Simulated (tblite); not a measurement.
# Geometry relaxation, with input and output: C3H10GeO3Si2 (part 2 of 3)

C3H10GeO3Si2; GFN2-xTB geometry optimisation, gas phase (tblite 0.8.0). It belongs to a series of runs on one base structure; here: Si replaced by Ge.

Geometry of the input (Å):
```
C  4.6014  -1.3456  0.5437
C  3.5431  -0.8895  0.1357
Si 1.9832  -0.2221  -0.4517
O  0.7928  -0.3436  0.7810
Si -0.6522  0.3426  0.1675
O  -0.4847  2.0669  0.1109
C  -1.5053  2.6029  -0.6894
O  -1.9610  -0.0526  1.1972
Ge -2.2478  -1.8136  0.9554
H  5.5060  -1.7379  0.8996
H  2.1713  1.1912  -0.8231
H  1.5480  -0.9890  -1.6360
H  -0.9254  -0.1616  -1.1902
H  -1.3986  3.7034  -0.7006
H  -1.4263  2.2587  -1.7374
H  -2.5147  2.3692  -0.2558
H  -3.4090  -2.2638  1.8817
H  -2.6526  -2.0943  -0.5185
H  -0.9781  -2.6123  1.3229
```

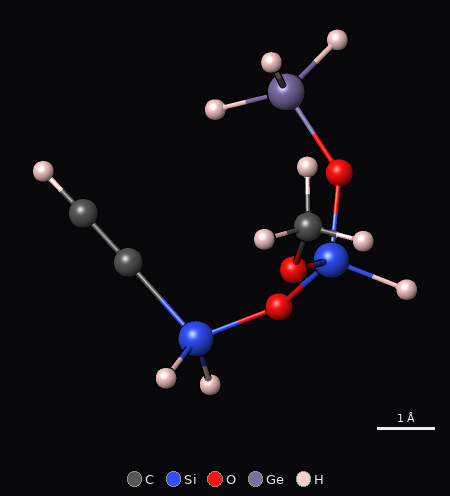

**Figure 1.** The geometry at step 125 of the log (ball-and-stick view, seen at a tilt).

### Trajectory as extended XYZ, continued
```
19
Properties=species:S:1:pos:R:3:forces:R:3 step=62 energy=-796.05675
C     4.1637   -1.3740    1.0873    0.0300  -0.0140   0.0670
C     3.4435   -0.9035    0.2478    0.0130   0.0380   0.0330
Si    2.3349   -0.0931   -0.9922    0.0010  -0.0140   0.0200
O     0.8417   -0.3267   -0.3942   -0.0200  -0.0030  -0.0200
Si   -0.6603    0.2076   -0.5944   -0.0020   0.0050  -0.0620
O    -0.5924    1.7846   -0.2521   -0.0690  -0.0260  -0.0510
C    -1.6305    2.7132   -0.3675   -0.0440   0.0140   0.1020
O    -1.6444   -0.5812    0.4180    0.0030   0.0340  -0.0180
Ge   -2.1851   -2.0118    1.2228   -0.0570   0.0620   0.0890
H     4.7847   -1.7867    1.8316   -0.0040  -0.0220  -0.0480
H     2.6210    1.3362   -1.0975    0.0290   0.0230   0.0040
H     2.4002   -0.7734   -2.2870    0.0080  -0.0320  -0.0320
H    -1.1042   -0.0318   -1.9639   -0.0270  -0.0400   0.0450
H    -1.2888    3.6563    0.0569    0.0900   0.0610  -0.0350
H    -1.9033    2.8609   -1.4168    0.0080  -0.0290   0.0800
H    -2.5117    2.3900    0.1911   -0.0280  -0.0860  -0.0630
H    -3.0231   -1.4466    2.3368    0.0380  -0.0370  -0.0230
H    -3.0231   -2.7791    0.2422   -0.0020  -0.0050  -0.0530
H    -1.0327   -2.8317    1.7235    0.0320   0.0680  -0.0380
19
Properties=species:S:1:pos:R:3:forces:R:3 step=73 energy=-796.08650
C     4.0111   -1.3754    1.2041    0.0330  -0.0280   0.0020
C     3.3757   -0.8488    0.3290   -0.0820  -0.0740  -0.0170
Si    2.3574   -0.1077   -1.0348    0.0340   0.0580   0.0600
O     0.8033   -0.4202   -0.6710    0.0160   0.0170  -0.0310
Si   -0.6822    0.1745   -0.8169    0.0570  -0.0150   0.0550
O    -0.5766    1.7516   -0.4897    0.0360   0.0680  -0.0480
C    -1.6399    2.6303   -0.2620   -0.0020  -0.0240   0.0050
O    -1.6494   -0.5290    0.2692   -0.0790   0.0320   0.0050
Ge   -2.1054   -1.8846    1.2282    0.0550  -0.0460   0.0410
H     4.5780   -1.8373    1.9641   -0.0350   0.0620  -0.0340
H     2.5673    1.3389   -1.0749    0.0480  -0.0030  -0.0370
H     2.6124   -0.7890   -2.3077    0.0180   0.0060   0.0160
H    -1.1996   -0.1034   -2.1471   -0.0200  -0.0140  -0.0160
H    -1.2517    3.5112    0.2486    0.0400   0.0010   0.0530
H    -2.0850    2.9427   -1.2094   -0.0280  -0.0550  -0.0150
H    -2.4040    2.1535    0.3555   -0.0250   0.0360  -0.0170
H    -2.8664   -1.2517    2.3568   -0.0230  -0.0150  -0.0120
H    -2.9726   -2.7335    0.3444   -0.0150  -0.0280   0.0290
H    -0.8821   -2.6127    1.7060   -0.0290   0.0220  -0.0390
19
Properties=species:S:1:pos:R:3:forces:R:3 step=83 energy=-796.09593
C     3.9744   -1.3823    1.2216   -0.0050   0.0060  -0.0060
C     3.3308   -0.8727    0.3429   -0.0230  -0.0040   0.0100
Si    2.3676   -0.0988   -1.0400    0.0210   0.0070   0.0110
O     0.8004   -0.4134   -0.7398   -0.0100   0.0170  -0.0020
Si   -0.6926    0.1696   -0.8555   -0.0140   0.0140   0.0080
O    -0.5810    1.7515   -0.5466   -0.0010   0.0080  -0.0170
C    -1.6399    2.6121   -0.2413   -0.0010   0.0080   0.0020
O    -1.6760   -0.5074    0.2380    0.0170  -0.0260   0.0100
Ge   -2.0888   -1.8598    1.2307   -0.0200   0.0190  -0.0180
H     4.5363   -1.8278    1.9924   -0.0050   0.0010   0.0080
H     2.6086    1.3436   -1.0881    0.0040  -0.0210   0.0140
H     2.6808   -0.7816   -2.2975   -0.0140  -0.0090  -0.0300
H    -1.2301   -0.1297   -2.1748    0.0050   0.0050   0.0040
H    -1.2317    3.4724    0.2922   -0.0170  -0.0180  -0.0150
H    -2.1266    2.9511   -1.1596    0.0130  -0.0060   0.0120
H    -2.3807    2.1093    0.3843    0.0080   0.0150   0.0030
H    -2.8494   -1.2265    2.3597    0.0120  -0.0050  -0.0020
H    -2.9683   -2.7441    0.3932    0.0090  -0.0080   0.0040
H    -0.8436   -2.5563    1.6807    0.0240  -0.0040   0.0040
19
Properties=species:S:1:pos:R:3:forces:R:3 step=94 energy=-796.09871
C     3.8949   -1.3829    1.2628   -0.0220   0.0060  -0.0010
C     3.2684   -0.8930    0.3608    0.0060  -0.0100  -0.0200
Si    2.3780   -0.1105   -1.0664    0.0360   0.0160   0.0490
O     0.7943   -0.4005   -0.8547    0.0020  -0.0060  -0.0080
Si   -0.7031    0.1739   -0.9292   -0.0170   0.0000  -0.0040
O    -0.5998    1.7549   -0.6113   -0.0160  -0.0080   0.0260
C    -1.6447    2.5932   -0.2085    0.0070  -0.0220  -0.0100
O    -1.6535   -0.5328    0.1748   -0.0170  -0.0050  -0.0130
Ge   -2.0471   -1.8370    1.2335    0.0060   0.0110   0.0280
H     4.4328   -1.8122    2.0592   -0.0060  -0.0110   0.0110
H     2.6507    1.3252   -1.0702   -0.0030   0.0320  -0.0050
H     2.7359   -0.7717   -2.3216   -0.0020  -0.0370  -0.0300
H    -1.2600   -0.1270   -2.2397   -0.0050   0.0200   0.0150
H    -1.2157    3.4312    0.3429    0.0050  -0.0080  -0.0110
H    -2.1782    2.9701   -1.0841   -0.0130   0.0030   0.0010
H    -2.3484    2.0565    0.4320    0.0030   0.0140  -0.0080
H    -2.7768   -1.1551    2.3556    0.0020  -0.0030  -0.0020
H    -2.9488   -2.7643    0.4680    0.0200   0.0160  -0.0120
H    -0.7887   -2.5086    1.6885    0.0150  -0.0080  -0.0050
19
Properties=species:S:1:pos:R:3:forces:R:3 step=104 energy=-796.10218
C     3.6271   -1.3904    1.3807   -0.1030   0.0500  -0.1580
C     3.1098   -0.9609    0.3801    0.0470  -0.0160   0.1790
Si    2.3973   -0.1333   -1.1272   -0.0870  -0.0440   0.0350
O     0.7838   -0.3471   -1.1809    0.1410   0.0400   0.0220
Si   -0.7319    0.1821   -1.1207    0.0050  -0.0290   0.0220
O    -0.6563    1.7468   -0.7240   -0.1200   0.0630   0.1180
C    -1.6587    2.5173   -0.1189    0.0550  -0.0400  -0.0470
O    -1.6176   -0.6326   -0.0364    0.0150  -0.0430   0.0740
Ge   -1.8886   -1.7489    1.2564    0.0590   0.0230  -0.0920
H     4.0728   -1.7821    2.2542   -0.0630   0.0110  -0.1080
H     2.7452    1.2863   -1.0273   -0.0500   0.0020  -0.0260
H     2.8571   -0.7770   -2.3585    0.0290  -0.0310   0.0190
H    -1.3608   -0.0605   -2.4078    0.0140  -0.0050   0.0140
H    -1.1664    3.3093    0.4473   -0.0380   0.0350  -0.0070
H    -2.3067    2.9612   -0.8830    0.0640  -0.0640   0.0760
H    -2.2695    1.9132    0.5621    0.0600   0.0190  -0.1030
H    -2.5524   -0.9453    2.3466    0.0370  -0.0210  -0.0580
H    -2.8077   -2.7707    0.6553   -0.0410  -0.0120   0.0430
H    -0.5863   -2.3580    1.6944   -0.0230   0.0630  -0.0020
19
Properties=species:S:1:pos:R:3:forces:R:3 step=115 energy=-796.13944
C     3.1134   -1.4093    1.4832    0.0800  -0.1650   0.4500
C     2.8289   -0.9837    0.4003   -0.2260   0.2380  -0.4060
Si    2.3597   -0.1638   -1.1953    0.0470   0.0630  -0.1050
O     0.7679   -0.3119   -1.4945    0.1090  -0.0540  -0.0920
Si   -0.7443    0.1870   -1.2908    0.0830  -0.0110   0.0060
O    -0.6232    1.6742   -0.6677    0.1330  -0.0400  -0.0910
C    -1.6347    2.3361    0.0180    0.0170   0.1390  -0.0850
O    -1.5801   -0.8164   -0.3276    0.0370   0.2660  -0.3780
Ge   -1.5758   -1.5502    1.2124   -0.0320  -0.2190   0.2280
H     3.3631   -1.7873    2.4312    0.0450  -0.0870   0.0630
H     2.6906    1.2561   -1.0786    0.0140   0.0440   0.0040
H     3.0311   -0.8343   -2.3122   -0.1230  -0.0290   0.0030
H    -1.4555    0.1199   -2.5510    0.0170  -0.0270  -0.0230
H    -1.1990    3.1700    0.5574    0.1130   0.1770   0.0630
H    -2.3941    2.7027   -0.6680   -0.0950   0.0950  -0.1530
H    -2.1123    1.6698    0.7228   -0.2300  -0.2850   0.3250
H    -2.1711   -0.6050    2.2114   -0.0150   0.1270   0.0610
H    -2.4860   -2.6989    0.9677   -0.1050  -0.1980   0.0640
H    -0.1882   -1.9459    1.5736    0.1310  -0.0340   0.0690
19
Properties=species:S:1:pos:R:3:forces:R:3 step=125 energy=-796.18238
C     2.9367   -1.4069    1.5142    0.0380  -0.0460   0.0740
C     2.7081   -0.9471    0.4274   -0.0970   0.0770  -0.1420
Si    2.3527   -0.1526   -1.2172    0.0870   0.0360   0.0560
O     0.7870   -0.2534   -1.6313   -0.0330   0.0090   0.0030
Si   -0.7292    0.1869   -1.3316    0.0180  -0.0240  -0.0130
O    -0.6373    1.6494   -0.6501    0.0710  -0.0090   0.0150
C    -1.6458    2.3088    0.0518    0.0440   0.0350  -0.0370
O    -1.5044   -0.8911   -0.3989   -0.0020   0.0010  -0.0220
Ge   -1.4793   -1.5383    1.2063   -0.0250  -0.0140   0.0440
H     3.1604   -1.8179    2.4570   -0.0180  -0.0230   0.0210
H     2.7218    1.2598   -1.0879    0.0190  -0.0150  -0.0370
H     3.0138   -0.8937   -2.2916   -0.0190   0.0010   0.0130
H    -1.4496    0.1544   -2.5865   -0.0380  -0.0360  -0.0290
H    -1.1875    3.1499    0.5740   -0.0580   0.0350  -0.0180
H    -2.4132    2.6668   -0.6383   -0.0040   0.0520   0.0360
H    -2.1165    1.6453    0.7827   -0.0260  -0.0590   0.0110
H    -2.0467   -0.4869    2.1257    0.0210  -0.0150   0.0270
H    -2.4032   -2.7154    1.1165    0.0020   0.0010  -0.0310
H    -0.0779   -1.9087    1.5703    0.0190  -0.0060   0.0290
19
Properties=species:S:1:pos:R:3:forces:R:3 step=135 energy=-796.19095
C     2.9264   -1.4160    1.5043   -0.0430   0.0190  -0.0300
C     2.6803   -0.9079    0.4416    0.0030  -0.0130   0.0020
Si    2.3611   -0.1256   -1.2147    0.0200  -0.0240   0.0070
O     0.7954   -0.2088   -1.6379    0.0320  -0.0020  -0.0010
Si   -0.7277    0.1922   -1.3246    0.0150  -0.0240   0.0070
O    -0.6355    1.6587   -0.6488   -0.0230   0.0380  -0.0040
C    -1.6476    2.3294    0.0391   -0.0170  -0.0280  -0.0050
O    -1.4739   -0.8991   -0.3827    0.0090   0.0130   0.0450
Ge   -1.4732   -1.5642    1.2185    0.0090   0.0480  -0.0070
H     3.1348   -1.8596    2.4365   -0.0040   0.0010   0.0000
H     2.7704    1.2786   -1.1323    0.0000  -0.0170  -0.0160
H     3.0031   -0.9214   -2.2624   -0.0010   0.0210   0.0090
H    -1.4634    0.1131   -2.5705   -0.0130   0.0200   0.0020
H    -1.1999    3.1713    0.5695    0.0020  -0.0190  -0.0140
H    -2.4061    2.6992   -0.6554    0.0160   0.0030  -0.0010
H    -2.1323    1.6615    0.7592   -0.0170   0.0040   0.0080
H    -2.0340   -0.5212    2.1500   -0.0050   0.0080   0.0180
H    -2.4075   -2.7273    1.0992   -0.0080  -0.0240  -0.0240
H    -0.0802   -1.9438    1.6039    0.0250  -0.0240   0.0040
19
Properties=species:S:1:pos:R:3:forces:R:3 step=146 energy=-796.19744
C     2.8246   -1.4264    1.5058    0.0050   0.0200  -0.0150
C     2.6238   -0.9105    0.4372    0.0180  -0.0120  -0.0020
Si    2.3702   -0.1293   -1.2309    0.0140  -0.0230   0.0040
O     0.8126   -0.1579   -1.6897    0.0110   0.0030   0.0200
Si   -0.7050    0.2198   -1.3242   -0.0260  -0.0070   0.0080
O    -0.6426    1.7031   -0.6808    0.0120  -0.0360   0.0170
C    -1.6626    2.3359    0.0287   -0.0380   0.0200   0.0180
O    -1.3952   -0.8622   -0.3329    0.0160  -0.0020   0.0180
Ge   -1.4202   -1.5765    1.2440   -0.0020   0.0130  -0.0390
H     3.0119   -1.8726    2.4422   -0.0310   0.0110  -0.0210
H     2.8134    1.2634   -1.1613    0.0210   0.0080   0.0100
H     3.0180   -0.9492   -2.2559   -0.0160   0.0070   0.0040
H    -1.4810    0.1120   -2.5432   -0.0040  -0.0050  -0.0170
H    -1.2277    3.1703    0.5800    0.0120   0.0010   0.0060
H    -2.4253    2.7136   -0.6551   -0.0160   0.0190  -0.0300
H    -2.1434    1.6469    0.7316    0.0270  -0.0210  -0.0030
H    -1.9742   -0.5502    2.1973   -0.0180   0.0010   0.0190
H    -2.3671   -2.7251    1.0616    0.0040   0.0140   0.0160
H    -0.0399   -1.9960    1.6381    0.0130  -0.0120  -0.0130
19
Properties=species:S:1:pos:R:3:forces:R:3 step=156 energy=-796.19998
C     2.7767   -1.4179    1.5035   -0.0110  -0.0070  -0.0070
C     2.6171   -0.9161    0.4218    0.0080   0.0030  -0.0050
Si    2.3836   -0.1298   -1.2447    0.0160  -0.0100  -0.0370
O     0.8239   -0.1275   -1.6970    0.0170  -0.0060   0.0180
Si   -0.6948    0.2278   -1.3172   -0.0210  -0.0020   0.0080
O    -0.6366    1.7064   -0.6640   -0.0050   0.0010  -0.0050
C    -1.6710    2.3356    0.0287   -0.0010   0.0110   0.0030
O    -1.3684   -0.8599   -0.3209   -0.0010  -0.0070   0.0030
Ge   -1.3997   -1.5793    1.2519   -0.0150  -0.0150  -0.0110
H     2.9211   -1.8627    2.4471    0.0020   0.0040   0.0100
H     2.8621    1.2516   -1.1684    0.0040   0.0040   0.0030
H     3.0033   -0.9547   -2.2829    0.0000   0.0010   0.0180
H    -1.4774    0.1172   -2.5326    0.0010  -0.0050   0.0020
H    -1.2471    3.1734    0.5832    0.0020   0.0050   0.0100
H    -2.4251    2.7077   -0.6687   -0.0090  -0.0020   0.0040
H    -2.1515    1.6418    0.7268   -0.0080   0.0020  -0.0030
H    -1.9531   -0.5640    2.2200    0.0040   0.0020  -0.0090
H    -2.3509   -2.7257    1.0711   -0.0010   0.0210   0.0000
H    -0.0221   -2.0149    1.6349    0.0170  -0.0010   0.0000
19
Properties=species:S:1:pos:R:3:forces:R:3 step=167 energy=-796.20089
C     2.7576   -1.4170    1.5000    0.0070  -0.0010   0.0060
C     2.6259   -0.9146    0.4149   -0.0040  -0.0010  -0.0010
Si    2.3963   -0.1304   -1.2528    0.0010   0.0060  -0.0050
O     0.8312   -0.1172   -1.6851    0.0000   0.0090   0.0060
Si   -0.6920    0.2268   -1.3093    0.0020   0.0010  -0.0060
O    -0.6473    1.7074   -0.6600   -0.0030   0.0090   0.0020
C    -1.6815    2.3418    0.0296    0.0060  -0.0080  -0.0060
O    -1.3590   -0.8691   -0.3180    0.0020   0.0090  -0.0080
Ge   -1.3918   -1.5862    1.2548   -0.0100  -0.0010  -0.0050
H     2.8879   -1.8573    2.4480    0.0010  -0.0010   0.0040
H     2.8886    1.2472   -1.1806   -0.0060  -0.0080  -0.0040
H     3.0055   -0.9637   -2.2893   -0.0010  -0.0030   0.0020
H    -1.4716    0.1083   -2.5260    0.0030  -0.0010  -0.0030
H    -1.2548    3.1767    0.5870   -0.0030  -0.0040   0.0030
H    -2.4313    2.7190   -0.6702    0.0030  -0.0070   0.0070
H    -2.1685    1.6497    0.7248   -0.0070   0.0020  -0.0030
H    -1.9327   -0.5620    2.2206    0.0060  -0.0050   0.0000
H    -2.3576   -2.7197    1.0733    0.0040   0.0100   0.0100
H    -0.0145   -2.0303    1.6309   -0.0010  -0.0080   0.0010
19
Properties=species:S:1:pos:R:3:forces:R:3 step=177 energy=-796.20142
C     2.7568   -1.4152    1.5046   -0.0070   0.0080  -0.0100
C     2.6282   -0.9169    0.4170    0.0040   0.0010   0.0010
Si    2.4036   -0.1356   -1.2538   -0.0060   0.0150   0.0060
O     0.8372   -0.1001   -1.6778   -0.0050  -0.0130  -0.0070
Si   -0.6906    0.2313   -1.3117    0.0010   0.0020   0.0030
O    -0.6604    1.7138   -0.6667   -0.0020   0.0180   0.0020
C    -1.6924    2.3420    0.0316    0.0010  -0.0110  -0.0080
O    -1.3549   -0.8630   -0.3167    0.0070  -0.0040  -0.0120
Ge   -1.3851   -1.5843    1.2538   -0.0180  -0.0050  -0.0110
H     2.8783   -1.8521    2.4554    0.0080   0.0020  -0.0030
H     2.9026    1.2398   -1.1947    0.0120  -0.0070   0.0080
H     3.0011   -0.9761   -2.2914   -0.0030  -0.0090   0.0090
H    -1.4600    0.0966   -2.5333   -0.0010   0.0080   0.0060
H    -1.2631    3.1689    0.5995   -0.0090  -0.0060  -0.0070
H    -2.4419    2.7287   -0.6636    0.0080  -0.0020   0.0120
H    -2.1813    1.6434    0.7191   -0.0020  -0.0020  -0.0060
H    -1.9043   -0.5545    2.2240    0.0080   0.0020   0.0140
H    -2.3696   -2.7021    1.0777   -0.0020   0.0050   0.0070
H    -0.0141   -2.0554    1.6196    0.0040  -0.0010  -0.0020
```

The GFN2-xTB geometry optimisation behind this (19 atoms in its input) took 2.8 s of wall time on one thread of Arm Neoverse V1, with a peak memory of 0.24 GiB. The host was shared with other jobs.
